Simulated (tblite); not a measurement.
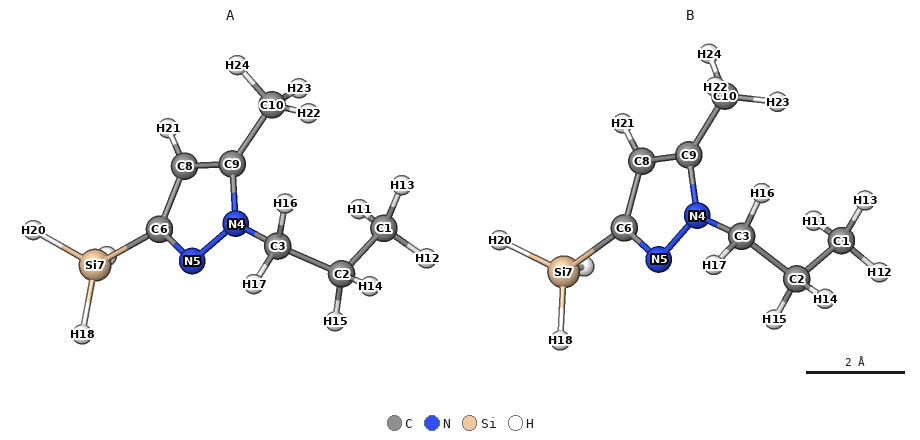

Two geometries of C₇H₁₄N₂Si, drawn at one scale. One is the start of a relaxation, the other its converged end. Style: ball-and-stick. Shown at a tilt.

All numbers below come from GFN2-xTB geometry optimisation, gas phase (tblite). 

Which geometry has the lower energy?

Structure B is the relaxed one. The largest move after the best rigid fit is that of an H atom, 1.31 Å. By element the largest moves are H 1.31 Å, C 0.37 Å, Si 0.23 Å, N 0.17 Å. Some distances before and after: C–C 1.489 → 1.532 Å, C–Si 1.827 → 1.869 Å, C–H 1.132 → 1.092 Å, C–C 1.387 → 1.409 Å. Bond angles that change, for instance: H–C–H 103.1° → 109.1°, C–C–C 124.4° → 130.3°, N–N–C 112.8° → 107.0°. Among other motions, torsion angles change about C–C by about 60°, C–N by about 20°. After 155 geometry steps the energy has fallen by 54.7 kJ/mol. Cost: 1.6 s on 1 thread of Arm Neoverse V1, with other jobs on the host.
